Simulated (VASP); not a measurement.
# SnSe: GW quasiparticle gap

Wanted: how far GW moves the Kohn-Sham levels of SnSe. The cell has space group Pnma, a computed entry that need not be the common form of this compound. The start joins lattice constants measured in a paper with the fractional positions of a database entry.

Program: VASP 6.6.1. Level of theory: PBE; plane waves and PAW (Sn_d, Se), in the first sound run; inputs show where later runs differ. Results are calculated unless marked as measured.

## Step 1: The structure

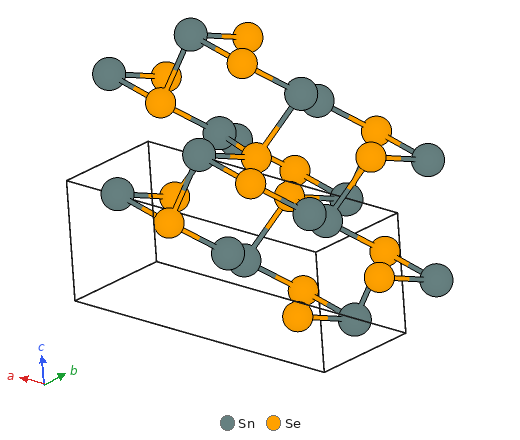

Start, viewed from a free direction; tin teal, selenium orange. 1×2×2 cells are drawn.

Coordinates:

```cif
data_structure
_symmetry_space_group_name_H-M 'Pnma'
_symmetry_Int_Tables_number 62
_cell_length_a 11.5010
_cell_length_b 4.1530
_cell_length_c 4.4460
_cell_angle_alpha 90.000
_cell_angle_beta 90.000
_cell_angle_gamma 90.000
_cell_volume 212.36
loop_
_atom_site_label
_atom_site_type_symbol
_atom_site_symmetry_multiplicity
_atom_site_Wyckoff_symbol
_atom_site_fract_x
_atom_site_fract_y
_atom_site_fract_z
_atom_site_occupancy
Sn1 Sn 4 c 0.61879 0.75000 0.37655 1
Se1 Se 4 c 0.14855 0.25000 0.50918 1
```

## Step 2: Relaxation

The atoms are relaxed first inside the given cell, which is kept (ISIF = 2), since band edges depend on the positions.

File INCAR:

```
SYSTEM = SnSe
PREC = Accurate
ENCUT = 400
EDIFF = 1E-06
NELM = 100
ISMEAR = 0
SIGMA = 0.05
LREAL = .FALSE.
ALGO = Normal
GGA = PE
NBANDS = 49
LWAVE = .FALSE.
LCHARG = .FALSE.
KPAR = 4
IBRION = 2
NSW = 60
ISIF = 2
EDIFFG = -0.01
```

File POSCAR:

```
SnSe
1.0
   11.5010000000      0.0000000000      0.0000000000
    0.0000000000      4.1530000000      0.0000000000
    0.0000000000      0.0000000000      4.4460000000
Sn Se
4 4
Direct
    0.6187868500      0.7500000000      0.3765543000
    0.8812131500      0.2500000000      0.8765543000
    0.3812131500      0.2500000000      0.6234457000
    0.1187868500      0.7500000000      0.1234457000
    0.1485530300      0.2500000000      0.5091818000
    0.6485530300      0.2500000000      0.9908182000
    0.3514469700      0.7500000000      0.0091818000
    0.8514469700      0.7500000000      0.4908182000
```

File KPOINTS:

```
Automatic mesh
0
Gamma
2 5 5
0 0 0
```

Potentials, in the order of the species: Sn_d and Se (PBE family, release 64).

The run is started by

```
> mpirun -np 8 vasp_std
```

Output:

```text
[banner, memory and clock lines left out]
running    8 mpi-ranks, on    1 nodes
 distrk:  each k-point on    2 cores,    4 groups
 distr:  one band on    1 cores,    2 groups

 POSCAR found type information on POSCAR SnSe
 POSCAR found :  2 types and       8 ions
|                                                                             |
|           W    W    AA    RRRRR   N    N  II  N    N   GGGG   !!!           |
|           W    W   A  A   R    R  NN   N  II  NN   N  G    G  !!!           |
|           W    W  A    A  R    R  N N  N  II  N N  N  G       !!!           |
|           W WW W  AAAAAA  RRRRR   N  N N  II  N  N N  G  GGG   !            |
|           WW  WW  A    A  R   R   N   NN  II  N   NN  G    G                |
|           W    W  A    A  R    R  N    N  II  N    N   GGGG   !!!           |
|                                                                             |
|     For optimal performance we recommend to set                             |
|       NCORE = 2 up to number-of-cores-per-socket                            |
|     NCORE specifies how many cores store one orbital (NPAR=cpu/NCORE).      |
|     This setting can greatly improve the performance of VASP for DFT.       |
|     The default, NCORE=1 might be grossly inefficient on modern             |
|     multi-core architectures or massively parallel machines. Do your        |
|     Unfortunately you need to use the default for GW and RPA                |
|     calculations (for HF NCORE is supported but not extensively tested      |
|     yet).                                                                   |
|                                                                             |

 LDA part: xc-table for (Slater+PW92), standard interpolation
|                                                                             |
|           W    W    AA    RRRRR   N    N  II  N    N   GGGG   !!!           |
|           W    W   A  A   R    R  NN   N  II  NN   N  G    G  !!!           |
|           W    W  A    A  R    R  N N  N  II  N N  N  G       !!!           |
|           W WW W  AAAAAA  RRRRR   N  N N  II  N  N N  G  GGG   !            |
|           WW  WW  A    A  R   R   N   NN  II  N   NN  G    G                |
|           W    W  A    A  R    R  N    N  II  N    N   GGGG   !!!           |
|                                                                             |
|     The number of bands has been changed from the values supplied in        |
|     The orbitals not found in the WAVECAR file will be initialized with     |
|     random numbers, which is usually adequate. For correlated               |
|     calculations, however, you should redo the groundstate calculation.     |
|     I found NBANDS = 49. Now, NBANDS = 50.                                  |
|                                                                             |

 POSCAR, INCAR and KPOINTS ok, starting setup
 FFT: planning ... GRIDC
 FFT: planning ... GRID_SOFT
 FFT: planning ... GRID
 WAVECAR not read
 entering main loop
       N       E                     dE             d eps       ncg     rms          rms(c)
DAV:   1     0.800442061079E+03    0.80044E+03   -0.31910E+04  1930   0.177E+03
DAV:   2     0.103425059417E+03   -0.69702E+03   -0.67322E+03  1816   0.527E+02
DAV:   3    -0.243713040436E+02   -0.12780E+03   -0.12250E+03  2118   0.189E+02
DAV:   4    -0.329953444795E+02   -0.86240E+01   -0.84925E+01  2118   0.510E+01
DAV:   5    -0.332681181603E+02   -0.27277E+00   -0.27192E+00  2116   0.957E+00    0.696E+00
DAV:   6    -0.326046851971E+02    0.66343E+00   -0.11111E+00  2498   0.537E+00    0.437E+00
DAV:   7    -0.325894256752E+02    0.15260E-01   -0.59170E-01  2302   0.276E+00    0.147E+00
DAV:   8    -0.325842122070E+02    0.52135E-02   -0.62410E-02  2396   0.163E+00    0.348E-01
DAV:   9    -0.325847669404E+02   -0.55473E-03   -0.76663E-03  2148   0.584E-01    0.104E-01
DAV:  10    -0.325848673839E+02   -0.10044E-03   -0.74631E-04  2288   0.135E-01    0.555E-02
DAV:  11    -0.325849264861E+02   -0.59102E-04   -0.23901E-04  2338   0.935E-02    0.220E-02
DAV:  12    -0.325849112861E+02    0.15200E-04   -0.46507E-05  2358   0.394E-02    0.760E-03
DAV:  13    -0.325849120320E+02   -0.74592E-06   -0.68158E-06  1648   0.995E-03
   1 F= -.32584912E+02 E0= -.32584912E+02  d E =-.325849E+02
 curvature:   0.00 expect dE= 0.000E+00 dE for cont linesearch  0.000E+00
 trial: gam= 0.00000 g(F)=  0.159E+00 g(S)=  0.000E+00 ort = 0.000E+00 (trialstep = 0.100E+01)
 search vector abs. value=  0.159E+00
 bond charge predicted
       N       E                     dE             d eps       ncg     rms          rms(c)
DAV:   1    -0.326193532108E+02   -0.34442E-01   -0.25484E+01  2004   0.208E+01    0.118E+00
DAV:   2    -0.327088851825E+02   -0.89532E-01   -0.96303E-01  2502   0.520E+00    0.378E-01
DAV:   3    -0.327092034118E+02   -0.31823E-03   -0.11708E-02  2124   0.656E-01    0.288E-01
DAV:   4    -0.327089270274E+02    0.27638E-03   -0.16145E-03  2268   0.221E-01    0.113E-01
DAV:   5    -0.327089665838E+02   -0.39556E-04   -0.38025E-04  2000   0.759E-02    0.372E-02
DAV:   6    -0.327089649203E+02    0.16635E-05   -0.14781E-05  1794   0.183E-02    0.238E-02
DAV:   7    -0.327089616346E+02    0.32856E-05   -0.10426E-05  1624   0.132E-02    0.769E-03
DAV:   8    -0.327089621716E+02   -0.53699E-06   -0.36761E-06  1518   0.709E-03
   2 F= -.32708962E+02 E0= -.32708962E+02  d E =-.124050E+00
[... from here on, the cycles between the ionic steps are left out ...]
   3 F= -.32773370E+02 E0= -.32773370E+02  d E =-.188458E+00
   4 F= -.32773371E+02 E0= -.32773371E+02  d E =-.188459E+00
   5 F= -.32774415E+02 E0= -.32774415E+02  d E =-.104407E-02
   6 F= -.32776921E+02 E0= -.32776921E+02  d E =-.354951E-02
   7 F= -.32779127E+02 E0= -.32779127E+02  d E =-.575630E-02
   8 F= -.32779143E+02 E0= -.32779143E+02  d E =-.577182E-02
   9 F= -.32779466E+02 E0= -.32779466E+02  d E =-.323646E-03
 trial-energy change:   -0.000324  1 .order   -0.000327   -0.000816    0.000162
 step:   3.1182(harm=  3.1182)  dis= 0.00514  next Energy=   -32.779483 (dE=-0.340E-03)
 bond charge predicted
       N       E                     dE             d eps       ncg     rms          rms(c)
DAV:   1    -0.327794470159E+02    0.20207E-04   -0.72362E-03  1866   0.344E-01    0.214E-02
DAV:   2    -0.327794781911E+02   -0.31175E-04   -0.32806E-04  2364   0.879E-02    0.679E-03
DAV:   3    -0.327794783204E+02   -0.12929E-06   -0.58034E-06  1706   0.133E-02
  10 F= -.32779478E+02 E0= -.32779478E+02  d E =-.335509E-03
 curvature:  -1.93 expect dE=-0.511E-04 dE for cont linesearch -0.914E-06
 trial: gam= 0.08162 g(F)=  0.265E-04 g(S)=  0.000E+00 ort = 0.113E-04 (trialstep = 0.361E+01)
 search vector abs. value=  0.301E-04
 reached required accuracy - stopping structural energy minimisation
```

It took 94 s on 8 MPI ranks of Intel Xeon Platinum 8488C (Sapphire Rapids), shared host; peak memory 1.9 GiB; 10 min of CPU time.

The logs omit lines about the potential files and the build; timing stands in the text.

Parts of OUTCAR (step 2):

```text
ion  position               nearest neighbor table
   1  0.619  0.750  0.377-   6 2.71   6 2.71   8 2.72   3 3.60   3 3.60
   2  0.881  0.250  0.877-   8 2.71   8 2.71   6 2.72   4 3.60   4 3.60
   3  0.381  0.250  0.623-   7 2.71   7 2.71   5 2.72   1 3.60   1 3.60
   4  0.119  0.750  0.123-   5 2.71   5 2.71   7 2.72   2 3.60   2 3.60
   5  0.149  0.250  0.509-   4 2.71   4 2.71   3 2.72
   6  0.649  0.250  0.991-   1 2.71   1 2.71   2 2.72
   7  0.351  0.750  0.009-   3 2.71   3 2.71   4 2.72
   8  0.851  0.750  0.491-   2 2.71   2 2.71   1 2.72

  LATTYP: Found a simple orthorhombic cell.
 ALAT       =     4.1530000000
 B/A-ratio  =     1.0705514086
 C/A-ratio  =     2.7693233807

 Subroutine GETGRP returns: Found  8 space group operations
 (whereof  2 operations were pure point group operations)

The static configuration has the point symmetry S_2 .
 The point group associated with its full space group is D_2h.

 Found     18 irreducible k-points:

   k-points           NKPTS =     18   k-points in BZ     NKDIM =     18   number of bands    NBANDS=     50

   dimension x,y,z NGX =    80 NGY =   28 NGZ =   30
   dimension x,y,z NGXF=   160 NGYF=   56 NGZF=   60

   ENCUT  =  400.0 eV  29.40 Ry    5.42 a.u.  18.76  6.77  7.25*2*pi/ulx,y,z

   NELECT =      80.0000    total number of electrons

 k-points in reciprocal lattice and weights: Automatic mesh
   0.00000000  0.00000000  0.00000000       0.020
   0.50000000  0.00000000  0.00000000       0.020
   0.00000000  0.20000000  0.00000000       0.040
   0.50000000  0.20000000  0.00000000       0.040
   0.00000000  0.40000000  0.00000000       0.040
   0.50000000  0.40000000  0.00000000       0.040
   0.00000000  0.00000000  0.20000000       0.040
   0.50000000  0.00000000  0.20000000       0.040
   0.00000000  0.20000000  0.20000000       0.080
[...]
0.00000000  0.40000000  0.40000000       0.080
   0.50000000  0.40000000  0.40000000       0.080

 average (electrostatic) potential at core
       1-101.4544       2-101.4544       3-101.4544       4-101.4544       5 -52.5864
       6 -52.5864       7 -52.5864       8 -52.5864

 E-fermi :   5.6869

 k-point     1 :       0.0000    0.0000    0.0000
  band No.  band energies     occupation
    ...
     36       3.6258      2.00000
     37       3.9590      2.00000
     38       4.3129      2.00000
     39       4.7905      2.00000
     40       4.9856      2.00000
     41       6.1460      0.00000
     42       8.3705      0.00000
     43       8.5912      0.00000
     44       8.5994      0.00000
     45       8.7879      0.00000
    ...

 k-point     2 :       0.5000    0.0000    0.0000
  band No.  band energies     occupation
    ...
     36       3.3433      2.00000
     37       3.6740      2.00000
     38       3.6740      2.00000
     39       4.9525      2.00000
     40       4.9525      2.00000
     41       8.0760      0.00000
     42       8.0760      0.00000
     43       8.2250      0.00000
     44       8.2250      0.00000
     45       9.2811      0.00000
    ...

 k-point     3 :       0.0000    0.2000    0.0000
  band No.  band energies     occupation
    ...
     36       3.7578      2.00000
     37       3.9525      2.00000
     38       4.7843      2.00000
     39       4.8197      2.00000
     40       4.9313      2.00000
     41       6.4398      0.00000
     42       7.0194      0.00000
     43       8.1319      0.00000
     44       8.3695      0.00000
     45       8.4194      0.00000
    ...

  Total        2.7909992      2.7301035      2.3997185      0.0000000      0.0000000      0.0000000
  in kB       21.0573302     20.5978888     18.1052235      0.0000000      0.0000000      0.0000000
  external PRESSURE =      19.9201475 kB  Pullay stress =       0.0000000 kB

  energy-cutoff  :      400.00
  volume of cell :      212.36
      direct lattice vectors                 reciprocal lattice vectors
    11.501000000  0.000000000  0.000000000     0.086948961  0.000000000  0.000000000
     0.000000000  4.153000000  0.000000000     0.000000000  0.240789791  0.000000000
     0.000000000  0.000000000  4.446000000     0.000000000  0.000000000  0.224921278

 POSITION                                       TOTAL-FORCE (eV/Angst)
 -----------------------------------------------------------------------------------
      7.09597      3.11475      1.75401         0.002627     -0.000000      0.006003
     10.15553      1.03825      3.97701        -0.002627      0.000000      0.006003
      4.40503      1.03825      2.69199        -0.002627     -0.000000     -0.006003
      1.34547      3.11475      0.46899         0.002627     -0.000000     -0.006003
      1.65292      1.03825      2.33387         0.001579     -0.000000     -0.009576
      7.40342      1.03825      4.33513         0.001579     -0.000000      0.009576
      4.09758      3.11475      0.11087        -0.001579      0.000000     -0.009576
      9.84808      3.11475      2.11213        -0.001579     -0.000000      0.009576
 -----------------------------------------------------------------------------------
    total drift:                                0.000000      0.000000      0.000000

  FREE ENERGIE OF THE ION-ELECTRON SYSTEM (eV)
  ---------------------------------------------------
  free  energy   TOTEN  =       -32.7794783204 eV

  energy  without entropy=      -32.7794783204  energy(sigma->0) =      -32.77947832

 reached required accuracy - stopping structural energy minimisation

[... 3 further parts left out ...]
```

The run keeps the 8 symmetry operations of its start, so it cannot find a distortion of lower symmetry.

The steps of the relaxation:

| step | energy less that of the first step (eV) | largest force (eV/Å) |
| --- | --- | --- |
| 1 | 0.0000 | 0.7069 |
| 2 | -0.1240 | 0.3911 |
| 3 | -0.1885 | 0.0615 |
| 4 | -0.1885 | 0.0549 |
| 5 | -0.1895 | 0.0476 |
| 6 | -0.1920 | 0.0306 |
| 7 | -0.1942 | 0.0268 |
| 8 | -0.1942 | 0.0274 |
| 9 | -0.1946 | 0.0123 |
| 10 | -0.1946 | 0.0097 |

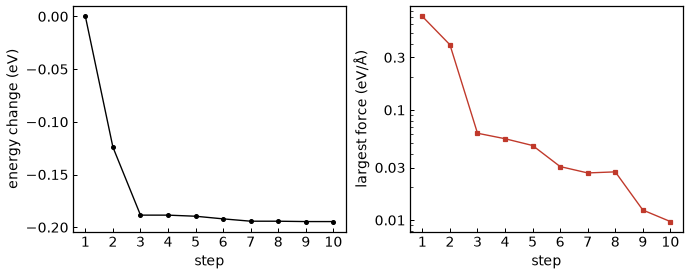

Energy and largest force along the relaxation.

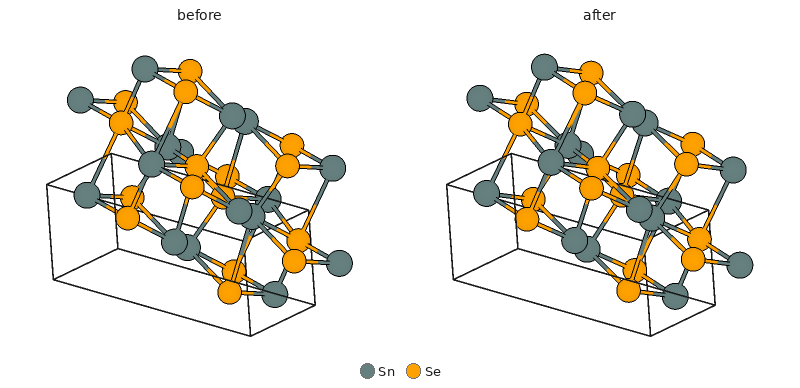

The structure before and after the relaxation, drawn at the same scale.

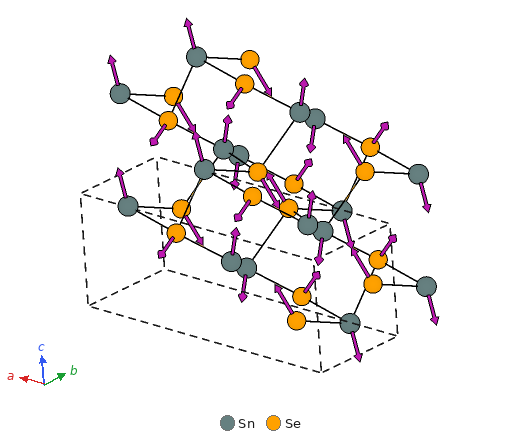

Displacements in the relaxation, exaggerated; the longest in the cell stands for 0.09 Å. 1×2×2 cells are drawn.

The atoms that moved most (Å):

| atom | dx | dy | dz | length |
| --- | --- | --- | --- | --- |
| Se8 | 0.056 | 0.000 | -0.070 | 0.089 |
| Se5 | -0.056 | 0.000 | 0.070 | 0.089 |
| Se6 | -0.056 | 0.000 | -0.070 | 0.089 |
| Se7 | 0.056 | 0.000 | 0.070 | 0.089 |
| Sn4 | -0.021 | 0.000 | -0.080 | 0.082 |
| Sn2 | 0.021 | 0.000 | 0.080 | 0.082 |
| Sn3 | 0.021 | 0.000 | -0.080 | 0.082 |
| Sn1 | -0.021 | 0.000 | 0.080 | 0.082 |

Final coordinates:

```cif
data_structure
_symmetry_space_group_name_H-M 'P 1'
_symmetry_Int_Tables_number 1
_cell_length_a 11.5010
_cell_length_b 4.1530
_cell_length_c 4.4460
_cell_angle_alpha 90.000
_cell_angle_beta 90.000
_cell_angle_gamma 90.000
_cell_volume 212.36
loop_
_atom_site_label
_atom_site_type_symbol
_atom_site_fract_x
_atom_site_fract_y
_atom_site_fract_z
_atom_site_occupancy
Sn1 Sn 0.61699 0.75000 0.39452 1
Sn2 Sn 0.88301 0.25000 0.89452 1
Sn3 Sn 0.38301 0.25000 0.60548 1
Sn4 Sn 0.11699 0.75000 0.10548 1
Se5 Se 0.14372 0.25000 0.52494 1
Se6 Se 0.64372 0.25000 0.97506 1
Se7 Se 0.35628 0.75000 0.02494 1
Se8 Se 0.85628 0.75000 0.47506 1
```

This step gave:

| Item | Value |
| --- | --- |
| free energy (TOTEN) | -32.78 eV |
| Fermi energy | 5.687 eV |
| pressure | 1.992 GPa |

At PBE, with these data sets, the largest force is down to 0.0097 eV/Å.

(Part 1 of 4 ends here.)

[Lines on the potential files, build, host, timing and source positions are cut from VASP's logs without a mark.]

[Logs are printed without paths, hosts, clocks, repeated set-up lines and the standing remarks that a program may print on its own settings, such as how far it seeks lower states.]

[Hosts, paths, dates, database ids (printed as entryN), source tags and the programs' standing remarks are cut or masked in the printed files.]

[Pressures printed for these runs are not shown converged in the cutoff: they can be off by several GPa and have the wrong sign.]

[In band tables of VASP the shares of atoms and orbitals are scaled to a sum of 1 inside the atoms' spheres.]
